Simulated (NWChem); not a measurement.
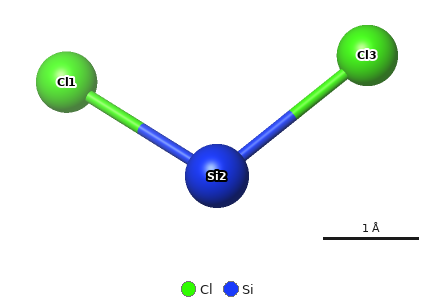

Fig. 1: The input geometry (ball-and-stick view, seen at an oblique angle; atoms are numbered from 1 in the order of the input).

Single-point calculation of SiCl₂

SiCl₂, computed with HF/aug-cc-pVDZ, RHF (NWChem 7.3.0).

**Input file**
```
start cl2si
memory stack 880 mb heap 220 mb global 1100 mb

geometry units bohr noautosym nocenter noautoz
 Cl     0.55520154     3.03074276     0.63872743
 Si    -1.45527809    -0.01965315    -0.79746442
 Cl     0.90007655    -3.01108961     0.15873699
end

basis "ao basis" spherical bse
 Cl library aug-cc-pVDZ
 Si library aug-cc-pVDZ
end

scf
 thresh 1e-08
 maxiter 80
 print low
end

task scf energy
```

Hardware: 1 thread of Intel Xeon (Emerald Rapids), 16 GiB of memory available, shared host.

Launch command:
```bash
nwchem cl2si.nw > cl2si.out
```

**What the program printed**
```
Northwest Computational Chemistry Package (NWChem) 7.3.0
             --------------------------------------------------------

           Job information
           ---------------

    nwchem branch   = 7.3.0
    use scalapack   = T
    input           = cl2si.nw
    prefix          = cl2si.
    data base       = ./cl2si.db
    status          = startup
    nproc           =        1

           Memory information
           ------------------

    heap     =     28835836 doubles =      220.0 Mbytes
    stack    =    115343361 doubles =      880.0 Mbytes
    global   =    144179200 doubles =     1100.0 Mbytes (distinct from heap & stack)
    total    =    288358397 doubles =     2200.0 Mbytes
    verify   = yes
    hardfail = no

           Directory information
           ---------------------

  0 permanent = .
  0 scratch   = .

                                NWChem Input Module
                                -------------------

                             Geometry "geometry" -> ""
                             -------------------------

 Output coordinates in a.u. (scale by  1.000000000 to convert to a.u.)

  No.       Tag          Charge          X              Y              Z
 ---- ---------------- ---------- -------------- -------------- --------------
    1 Cl                  17.0000     0.55520154     3.03074276     0.63872743
    2 Si                  14.0000    -1.45527809    -0.01965315    -0.79746442
    3 Cl                  17.0000     0.90007655    -3.01108961     0.15873699

      Atomic Mass
      -----------

      Cl                34.968850
      Si                27.976930

 Effective nuclear repulsion energy (a.u.)     168.8620063638

            Nuclear Dipole moment (a.u.)
            ----------------------------
        X                 Y               Z
 ---------------- ---------------- ----------------
     4.3658342700     0.0589594500     2.3923932600

            XYZ format geometry
            -------------------
     3
 geometry
 Cl                    0.29380002     1.60380012     0.33800002
 Si                   -0.77010006    -0.01040000    -0.42200003
 Cl                    0.47630003    -1.59340012     0.08400000

 ==============================================================================
                                internuclear distances
 ------------------------------------------------------------------------------
       center one      |      center two      | atomic units |       a.u.
 ------------------------------------------------------------------------------
    2 Si               |   1 Cl               |     3.92551  |     3.92551
    3 Cl               |   2 Si               |     3.92565  |     3.92565
 ------------------------------------------------------------------------------
                         number of included internuclear distances:          2
 ==============================================================================

 ==============================================================================
                                 internuclear angles
 ------------------------------------------------------------------------------
        center 1       |       center 2       |       center 3       |  degrees
 ------------------------------------------------------------------------------
    1 Cl               |   2 Si               |   3 Cl               |   101.29
 ------------------------------------------------------------------------------
                            number of included internuclear angles:          1
 ==============================================================================

                      Basis "ao basis" -> "" (spherical)
                      -----
  [basis functions not shown]

 Summary of "ao basis" -> "" (spherical)
 ------------------------------------------------------------------------------
       Tag                 Description            Shells   Functions and Types
 ---------------- ------------------------------  ------  ---------------------
 Cl                       aug-cc-pVDZ               11       27   5s4p2d
 Si                       aug-cc-pVDZ               11       27   5s4p2d

                                 NWChem SCF Module
                                 -----------------

  ao basis        = "ao basis"
  functions       =    81
  atoms           =     3
  closed shells   =    24
  open shells     =     0
  charge          =   0.00
  wavefunction    = RHF
  input vectors   = atomic
  output vectors  = ./cl2si.movecs
  use symmetry    = F
  symmetry adapt  = F

 Forming initial guess at       0.0s

 Starting SCF solution at       1.9s

       Final RHF  results
       ------------------

         Total SCF energy =  -1208.014207698432
      One-electron energy =  -2007.797862448472
      Two-electron energy =    630.921648386211
 Nuclear repulsion energy =    168.862006363830

        Time for solution =     52.3s

 Task  times  cpu:       54.2s     wall:       54.2s
 Total times  cpu:       54.2s     wall:       54.2s
```

**Key numbers**

```tsv
quantity	value
outcome	converged
total energy	−1208.014208 hartree
basis functions	81
wall time	55 s
peak memory	0.1 GiB
```
